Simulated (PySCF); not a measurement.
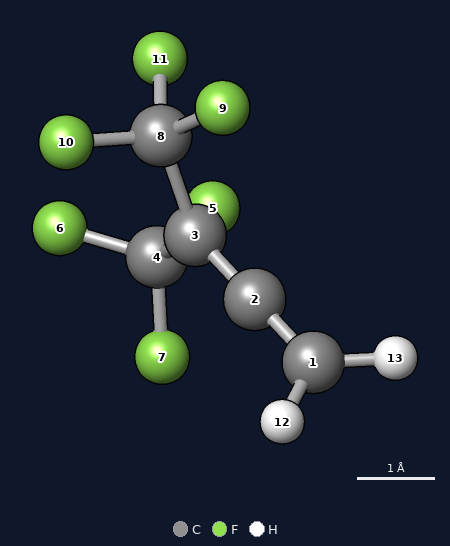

Figure 1. The structure (ball-and-stick view, seen at a tilt; atoms are numbered from 1 in the order of the input). Bond lengths as drawn: C–C 1.28 to 1.51 Å, C–F 1.33 to 1.34 Å and C–H 1.08 Å.

Spin–spin coupling calculation of C5H2F6

The run: spin–spin coupling calculation of C5H2F6, SMILES C=C=C(C(F)(F)F)C(F)(F)F. Method and program: B97-D/pcseg-1 indirect spin-spin coupling, non-relativistic, gas phase (PySCF 2.14.0).

The geometry comes from this level: GFN2-xTB. It belongs to a series of runs on one base structure; here: B97-D/pcseg-1; guess sap. Figures and captions count atoms from 1; the log counts them from 0 in places.

Output
```
final grid: 136408 points
cycle   1  E = -778.8055105552  dE =  8.852e+00  |g| = 5.496e+00  |ddm| = 4.311e+01
cycle   2  E = -708.9311315511  dE =  6.987e+01  |g| = 1.926e+01  |ddm| = 6.045e+01
cycle   3  E = -774.6711676942  dE = -6.574e+01  |g| = 7.140e+00  |ddm| = 4.019e+01
cycle   4  E = -784.0663009116  dE = -9.395e+00  |g| = 4.543e+00  |ddm| = 1.173e+01
cycle   5  E = -788.1663741631  dE = -4.100e+00  |g| = 2.643e+00  |ddm| = 6.693e+00
cycle   6  E = -789.9980635803  dE = -1.832e+00  |g| = 6.950e-01  |ddm| = 6.233e+00
cycle   7  E = -790.0158742583  dE = -1.781e-02  |g| = 7.682e-01  |ddm| = 1.503e+00
cycle   8  E = -790.1312471835  dE = -1.154e-01  |g| = 1.432e-01  |ddm| = 8.294e-01
cycle   9  E = -790.1352332879  dE = -3.986e-03  |g| = 7.100e-02  |ddm| = 2.096e-01
cycle  10  E = -790.1363022484  dE = -1.069e-03  |g| = 2.175e-02  |ddm| = 7.583e-02
cycle  11  E = -790.1364040045  dE = -1.018e-04  |g| = 4.153e-03  |ddm| = 2.659e-02
cycle  12  E = -790.1364073676  dE = -3.363e-06  |g| = 1.682e-03  |ddm| = 5.017e-03
cycle  13  E = -790.1364077682  dE = -4.006e-07  |g| = 8.065e-04  |ddm| = 1.957e-03
cycle  14  E = -790.1364078890  dE = -1.208e-07  |g| = 1.788e-04  |ddm| = 8.578e-04
cycle  15  E = -790.1364078950  dE = -6.013e-09  |g| = 3.882e-05  |ddm| = 2.229e-04
cycle  16  E = -790.1364078952  dE = -1.944e-10  |g| = 1.913e-05  |ddm| = 4.936e-05
converged SCF energy = -790.1364078952

Indirect spin-spin couplings (Hz)
  i      j    bonds     total        FC       PSO       DSO        SD
  0 C    4 F    4     -0.555    -1.322     0.435    -0.164     0.495
  0 C    5 F    4      0.762     0.770     0.085    -0.260     0.167
  0 C    6 F    4      0.701     0.906     0.027     0.012    -0.243
  0 C    8 F    4      0.715     0.916     0.026     0.012    -0.239
  0 C    9 F    4     -0.547    -1.314     0.436    -0.164     0.495
  0 C   10 F    4      0.747     0.752     0.086    -0.259     0.168
  0 C   11 H    1    169.651   168.740     0.249     0.662         -
  0 C   12 H    1    169.701   168.790     0.248     0.662         -
  1 C    4 F    3      4.452     5.667     0.647    -0.046    -1.815
  1 C    5 F    3      7.012     6.844     1.766    -0.217    -1.381
  1 C    6 F    3     -1.369     0.018    -1.835     0.269     0.179
  1 C    8 F    3     -1.386     0.005    -1.840     0.269     0.181
  1 C    9 F    3      4.436     5.656     0.648    -0.047    -1.821
  1 C   10 F    3      6.991     6.829     1.767    -0.216    -1.388
  1 C   11 H    2     -5.847    -4.247    -1.191    -0.409         -
  1 C   12 H    2     -5.831    -4.232    -1.189    -0.410         -
  2 C    4 F    2     33.712    33.826    -2.008     0.302     1.592
  2 C    5 F    2     42.099    42.057    -1.751     0.308     1.484
  2 C    6 F    2     39.714    42.018    -3.032     0.264     0.464
  2 C    8 F    2     39.843    42.145    -3.026     0.265     0.459
  2 C    9 F    2     33.764    33.870    -2.004     0.302     1.596
  2 C   10 F    2     42.071    42.025    -1.750     0.309     1.487
  2 C   11 H    3      9.738     9.815     0.160    -0.237         -
  2 C   12 H    3      9.733     9.810     0.160    -0.237         -
  3 C    4 F    1   -290.097  -263.706   -33.922     1.626     5.906
  3 C    5 F    1   -288.260  -261.396   -34.325     1.654     5.807
  3 C    6 F    1   -277.126  -251.806   -33.295     1.609     6.366
  3 C    8 F    3      6.100     5.965     0.283    -0.110    -0.037
  3 C    9 F    3     -0.819    -1.280     0.226     0.172     0.063
  3 C   10 F    3     -3.566    -3.561    -0.347     0.397    -0.055
  3 C   11 H    4     -4.199    -4.174     0.058    -0.083         -
  3 C   12 H    4     -4.171    -4.153     0.055    -0.072         -
  4 F    5 F    2    112.277    95.554   -30.792     0.149    47.366
  4 F    6 F    2    114.047    98.343   -30.642     0.054    46.292
  4 F    7 C    3     -0.800    -1.261     0.227     0.171     0.063
  4 F    8 F    4     -0.679     0.687    -0.353    -0.653    -0.359
  4 F    9 F    4      3.650    -0.715     3.542    -0.886     1.710
  4 F   10 F    4     11.350     9.956    -0.997     0.985     1.406
  4 F   11 H    5      5.218     5.584     0.725    -0.939    -0.152
  4 F   12 H    5      6.033     6.236     0.246    -0.301    -0.148
  5 F    6 F    2    113.926    86.031   -18.584     0.080    46.400
  5 F    7 C    3     -3.568    -3.563    -0.348     0.398    -0.056
  5 F    8 F    4      0.829     0.946     1.037    -1.077    -0.077
  5 F    9 F    4     11.421    10.048    -1.000     0.986     1.388
  5 F   10 F    4     16.264    13.105     2.300     0.905    -0.047
  5 F   11 H    5      2.164     2.488     0.441    -0.722    -0.043
  5 F   12 H    5      0.962     1.379     0.664    -1.061    -0.020
  6 F    7 C    3      6.062     5.928     0.282    -0.110    -0.038
  6 F    8 F    4     16.167     9.947     3.129    -1.032     4.122
  6 F    9 F    4     -0.684     0.681    -0.354    -0.653    -0.358
  6 F   10 F    4      0.829     0.954     1.037    -1.077    -0.085
  6 F   11 H    5     -0.549    -0.207    -0.195    -0.047    -0.100
  6 F   12 H    5     -0.326    -0.101     0.133    -0.336    -0.022
  7 C    8 F    1   -277.185  -251.868   -33.303     1.608     6.377
  7 C    9 F    1   -290.211  -263.809   -33.929     1.625     5.903
  7 C   10 F    1   -288.386  -261.515   -34.329     1.654     5.805
  7 C   11 H    4     -4.174    -4.156     0.055    -0.072         -
  7 C   12 H    4     -4.199    -4.174     0.059    -0.083         -
  8 F    9 F    2    113.725    97.986   -30.617     0.053    46.303
  8 F   10 F    2    113.364    85.294   -18.410     0.079    46.402
  8 F   11 H    5     -0.332    -0.106     0.132    -0.335    -0.022
  8 F   12 H    5     -0.553    -0.212    -0.195    -0.048    -0.099
  9 F   10 F    2    112.062    95.465   -30.942     0.148    47.391
  9 F   11 H    5      6.012     6.215     0.246    -0.301    -0.148
  9 F   12 H    5      5.201     5.568     0.725    -0.940    -0.152
 10 F   11 H    5      0.987     1.404     0.665    -1.060    -0.020
 10 F   12 H    5      2.179     2.502     0.441    -0.722    -0.042
 11 H   12 H    2    -11.990   -11.268     2.779    -3.501         -
```

This output came from the following input.

Input file
```
{"job": {"kind": "j", "xc": "B97-D", "basis": "pcseg-1", "scf": {"guess": "sap"}}, "charge": 0, "multiplicity": 1}
C      2.395947     0.258124    -0.141423
C      1.120823     0.120160    -0.066918
C     -0.175463    -0.018602     0.008901
C     -0.817155    -1.357385     0.280398
F     -1.250889    -1.944478    -0.844405
F     -1.866360    -1.262101     1.099171
F      0.048174    -2.208471     0.844358
C     -1.113661     1.150038    -0.170384
F     -0.518022     2.158320    -0.818272
F     -1.531136     1.645031     1.003785
F     -2.204996     0.824123    -0.865551
H      2.987576     0.492776     0.727971
H      2.920774     0.142952    -1.075361
```

The first line tells a small driver script what to run in PySCF; the rest is the geometry in Å.

Launch command:
```bash
OMP_NUM_THREADS=1 python <driver script> task.json out
```

Results in brief

```csv
quantity,value
outcome,converged
total energy,−790.136408 hartree
HOMO,−7.83 eV
LUMO,−2.27 eV
dipole moment,3.37 D
hardware,"1 CPU thread, shared host"
wall time,77 s
peak memory,0.69 GiB
```

Remarks

Settings noted for this run: B97-D/pcseg-1; guess sap.

Hardware: one thread of Arm Neoverse N1. The machine was shared with other jobs.
